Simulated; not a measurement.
# B2PLYP/6-311+G(d,p) run of C2H5B (SMILES BC=C)

What is the electronic atomisation energy of C2H5B at B2PLYP/6-311+G**? 

The calculation is run with an electronic-structure code.

50 further runs of the same task are left out: 50 set aside as unsound or not needed.

### 1 The system as given

C2H5B has 8 atoms, charge 0, and is taken as a singlet. SMILES: `BC=C`. The shape is that of a PBE0-D4/def2-TZVP optimisation.

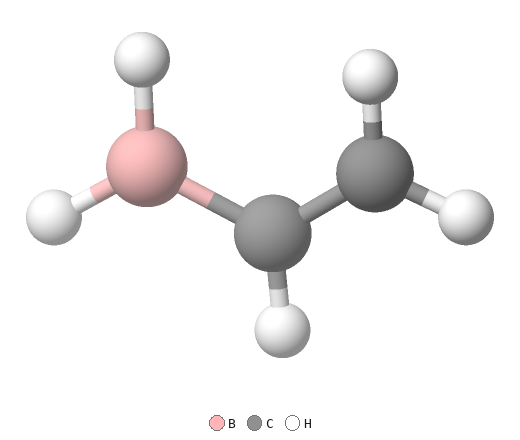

The structure, seen from a chosen angle (boron pink, carbon grey, hydrogen white).

### 2 The energy at B2PLYP/6-311+G(d,p)

run.yaml

```yaml
crystal:
  periodic: [false, false, false]
  atoms:
    - {symbol: B, position_ang: [-0.619200, 0.876300, -0.693900]}
    - {symbol: C, position_ang: [0.322000, 0.273500, 0.357500]}
    - {symbol: C, position_ang: [0.459500, -1.054300, 0.465500]}
    - {symbol: H, position_ang: [-1.226400, 0.135900, -1.414800]}
    - {symbol: H, position_ang: [-0.762800, 2.058300, -0.813400]}
    - {symbol: H, position_ang: [0.897400, 0.899500, 1.037300]}
    - {symbol: H, position_ang: [-0.092700, -1.722500, -0.189400]}
    - {symbol: H, position_ang: [1.114300, -1.523800, 1.195500]}
basis:
  gaussian:
    orbitals: 6-311+G_st__st_.json
hamiltonian:
  xc: {name: B2PLYP}
output:
  orbitals: {seedname: orbitals}
accuracy: high
correlation:
  frozen_orbitals: {B: 1, C: 1, H: 0}
```

The basis set 6-311+G** is read from a file made from the Basis Set Exchange's data (not shown).

Launch:

```sh
$ dft run run.yaml --threads 1 --pin off --max-ram 3480MiB --events-out events.jsonl --progress --plain --runs-dir runs
```

Log:

```text
Warning: RAYON_NUM_THREADS=1 ignored (pool sized by the plan → 1); use --threads N
Functional definition: B2PLYP
  name "B2PLYP"
  parameter a = 0.53
  parameter c = 0.27
  exchange = (1 - a)*b88_x + a*exact_x
  correlation = (1 - c)*lyp_c + c*(mp2_os + mp2_ss)
1914 factors; integrals over basis functions are off by at most 3.6e-9 eV
mean field evaluation 1: about -2820.8059 eV, gradient 3.9e1 eV
mean field evaluation 2: about -2820.8070 eV, gradient 3.9e1 eV
mean field evaluation 4: about -2824.5941 eV, gradient 2.7e0 eV
mean field evaluation 8: about -2824.6119 eV, gradient 5.9e-2 eV
mean field evaluation 16: about -2824.6119 eV, gradient 1.5e-6 eV
mean field -2824.61194930 eV, -103.8025745462 hartree, gradient 4.3e-8 eV, S^2 0.000000; 0 other end points of the search recorded, 0 dependent functions left out
3 core orbitals not correlated: weight in the atoms' cores, before any rotation towards them, 1.000 or more for the frozen orbitals, at most 0.000 for the correlated occupied ones
reference -2824.61197790 eV, -103.8025755971 hartree; 8, 8 occupied and 85, 85 virtual orbitals, 1914 factors
second order -12.43742567 eV of doubles, -0.00000000 eV of singles
Total energy: -2827.97008283 eV, -103.9259836771 hartree
```

It took 8.4 s on 1 thread of Arm Neoverse V1, shared host; peak memory 0.25 GiB.

### 3 The B atom at the same level

input.yaml

```yaml
crystal:
  periodic: [false, false, false]
  atoms:
    - {symbol: B, position_ang: [0.000000, 0.000000, 0.000000]}
basis:
  gaussian:
    orbitals: 6-311+G_st__st_.json
magnetization:
  spin_polarized: true
  initial_magnetization: 1
hamiltonian:
  xc: {name: B2PLYP}
correlation:
  frozen_orbitals: {B: 1}
accuracy: high
```

The basis set 6-311+G** is read from a file made from the Basis Set Exchange's data (not shown).

Run the same way, it converges to -24.63245 Eh (log not shown).

### 4 The C atom

input.yaml

```yaml
crystal:
  periodic: [false, false, false]
  atoms:
    - {symbol: C, position_ang: [0.000000, 0.000000, 0.000000]}
basis:
  gaussian: {orbitals: 6-311+G_st__st_.json}
accuracy: high
correlation: {frozen_orbitals: {C: 1}}
hamiltonian: {xc: {name: B2PLYP}}
magnetization: {spin_polarized: true, initial_magnetization: 2}
```

The basis set 6-311+G** is read from a file made from the Basis Set Exchange's data (not shown).

Run the same way, it converges to -37.82141 Eh (log not shown).

### 5 The H atom, same level

run.yaml

```yaml
basis:
  gaussian: {orbitals: 6-311+G_st__st_.json}
crystal:
  periodic: [false, false, false]
  atoms:
    - symbol: H
      position_ang: [0.000000, 0.000000, 0.000000]
magnetization: {spin_polarized: true, initial_magnetization: 1}
hamiltonian: {xc: {name: B2PLYP}}
accuracy: high
correlation: {frozen_orbitals: {H: 0}}
```

The basis set 6-311+G** is read from a file made from the Basis Set Exchange's data (not shown).

Run the same way, it converges to -0.49861 Eh (log not shown).

### 6 Outcome

Level: B2PLYP/6-311+G**, 3 core orbitals frozen.

| quantity | value |
| --- | --- |
| molecule: total energy | -103.92598 Eh |
| molecule: HOMO energy (SCF part's orbitals) | -9.25 eV |
| molecule: LUMO energy (SCF part's orbitals) | -0.73 eV |
| molecule: HOMO–LUMO gap (SCF part's orbitals) | 8.53 eV |
| B atom: total energy | -24.63245 Eh |
| B atom: ⟨S²⟩ | 0.754 |
| C atom: total energy | -37.82141 Eh |
| C atom: ⟨S²⟩ | 2.005 |
| H atom: total energy | -0.49861 Eh |
| H atom: ⟨S²⟩ | 0.750 |
| electronic atomisation energy | 31.501 eV |

What this shows: Taking the molecule apart into free atoms costs 31.50 eV (3039 kJ/mol), before zero-point energy and without spin-orbit coupling.
